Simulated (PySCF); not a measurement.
# Run report: C2H7OPSi, excited-state calculation

System: C2H7OPSi.
Method: TDDFT CAM-B3LYP/def2-SVPD, vertical, IEF-PCM methanol (non-equilibrium linear response), core orbitals frozen in the response (PySCF 2.14.0).

The geometry comes from this level: PBE0-D3(BJ)/def2-SVP. It belongs to a series of runs on one base structure; here: solvent methanol.

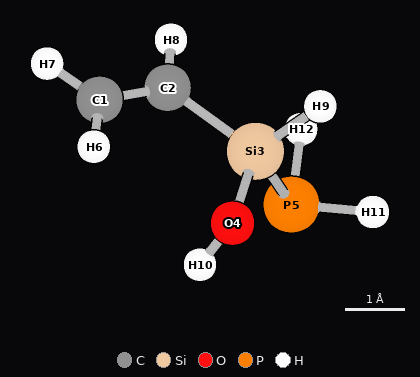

**Figure 1.** The structure as given in the input (ball-and-stick view, seen at a tilt; atoms are numbered from 1 in the order of the input).

Input
```
{"job": {"kind": "uv", "xc": "CAM-B3LYP", "basis": "def2-SVPD", "solvent": "methanol", "nstates": 6, "ntriplets": 0}, "charge": 0, "multiplicity": 1}
C     -1.972883    -0.279715    -0.195948
C     -0.937686     0.567254    -0.242244
Si     0.684462     0.160343     0.586653
O      0.627254    -1.372035     1.249337
P      2.290600     0.235311    -1.013544
H     -1.901787    -1.229081     0.347169
H     -2.930902    -0.065613    -0.682897
H     -1.055140     1.511670    -0.790439
H      0.963158     1.074215     1.729064
H      0.657329    -2.098876     0.619546
H      3.343587     0.596062    -0.118888
H      1.987514     1.587846    -1.362439
```

The first line tells a small driver script what to run in PySCF; the rest is the geometry in Å.

Run as:
```bash
OMP_NUM_THREADS=1 python <driver script> task.json out
```

Output
```
coarse grid: 10848 points
cycle   1  E = -785.9641805374  dE =  2.677e-01  |g| = 6.656e-01  |ddm| = 4.358e+00
cycle   2  E = -785.9138042817  dE =  5.038e-02  |g| = 8.721e-01  |ddm| = 2.023e+00
cycle   3  E = -786.0543529296  dE = -1.405e-01  |g| = 6.024e-02  |ddm| = 1.087e+00
cycle   4  E = -786.0551290778  dE = -7.761e-04  |g| = 2.489e-02  |ddm| = 1.381e-01
cycle   5  E = -786.0553012171  dE = -1.721e-04  |g| = 5.608e-03  |ddm| = 4.201e-02
cycle   6  E = -786.0553098254  dE = -8.608e-06  |g| = 2.303e-03  |ddm| = 1.179e-02
final grid: 95080 points
cycle   7  E = -786.1634658267  dE = -1.618e-05  |g| = 3.054e-03  |ddm| = 5.376e-02
cycle   8  E = -786.1634653617  dE =  4.650e-07  |g| = 3.442e-03  |ddm| = 8.967e-03
cycle   9  E = -786.1634683784  dE = -3.017e-06  |g| = 2.546e-04  |ddm| = 3.775e-03
cycle  10  E = -786.1634683946  dE = -1.616e-08  |g| = 1.106e-04  |ddm| = 5.347e-04
cycle  11  E = -786.1634683984  dE = -3.836e-09  |g| = 2.706e-05  |ddm| = 2.593e-04
cycle  12  E = -786.1634683986  dE = -1.826e-10  |g| = 1.152e-05  |ddm| = 5.480e-05
```

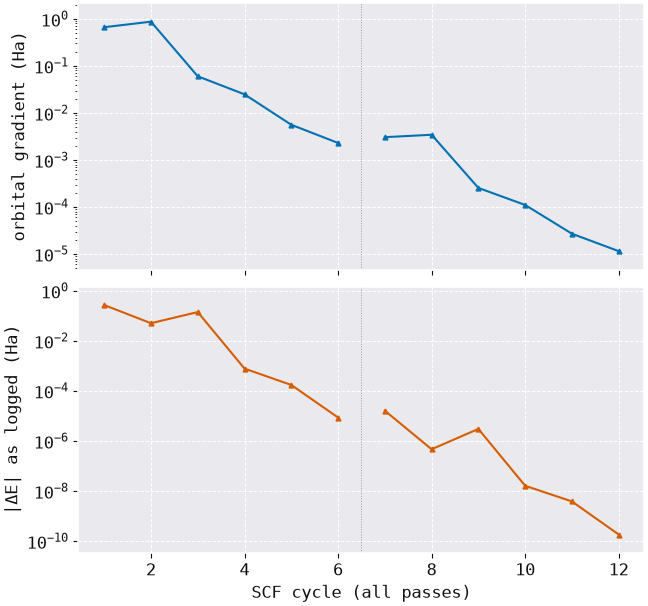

**Figure 2.** Convergence of the self-consistent field: orbital gradient and size of the energy change against the SCF cycle. The dotted line marks the change from a coarse to the final integration grid. The first 6 cycles use a coarse grid, the final grid takes over at cycle 7, and the field converges after 12 cycles in all.

```
converged SCF energy = -786.1634683986

Static polarisability (au): isotropic 116.779, principal 102.184 105.938 142.213

Singlet excitations
state   eV       nm        f      main configurations
  1   6.0966    203.4   0.08480   H->L 0.74, H-2->L 0.09
  2   6.4641    191.8   0.01329   H->L+1 0.72
  3   6.5877    188.2   0.00478   H-2->L 0.68, H->L 0.09
  4   6.9276    179.0   0.50805   H->L+2 0.47, H->L+3 0.12, H->L+1 0.10
  5   7.0772    175.2   0.22795   H-1->L 0.46, H->L+3 0.37, H-1->L+1 0.09
  6   7.1991    172.2   0.08329   H-1->L 0.36, H->L+2 0.26, H->L+3 0.19
```

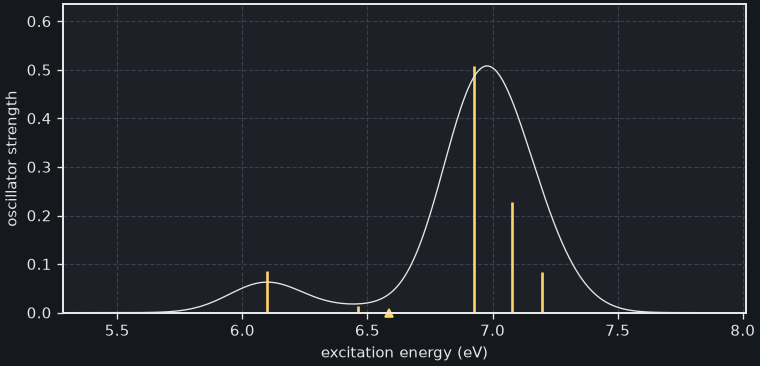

**Figure 3.** Computed excitations as sticks (degenerate states added up, dark ones marked on the axis), with a Gaussian envelope of 0.35 eV full width at half maximum, scaled to the tallest. Of the 6 states the lowest lies at 6.10 eV (f = 0.085); the strongest line is at 6.93 eV, or 179 nm (f = 0.508).

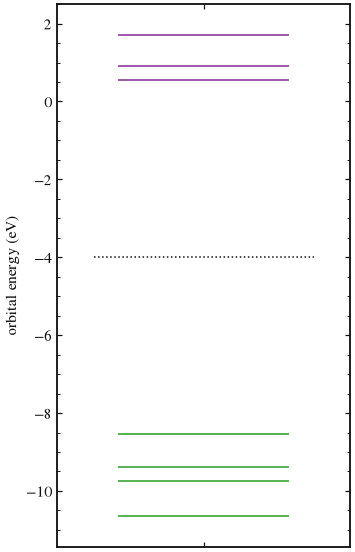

**Figure 4.** Orbital energies near the frontier; the dotted line parts filled from empty levels, and levels within 0.02 eV of each other stand side by side. Highest filled −8.54 eV, lowest empty 0.55 eV, 9.09 eV apart.

Results in brief

```tsv
quantity	value
outcome	converged
total energy	−786.163468 hartree
HOMO	−8.54 eV
LUMO	0.55 eV
dipole moment	1.50 D
mean polarisability	116.78 a.u.
lowest excitation	6.10 eV
hardware	1 CPU thread, shared host
wall time	41 s
peak memory	0.86 GiB
```

Hardware used: one thread of AMD EPYC. The machine was shared with other jobs.
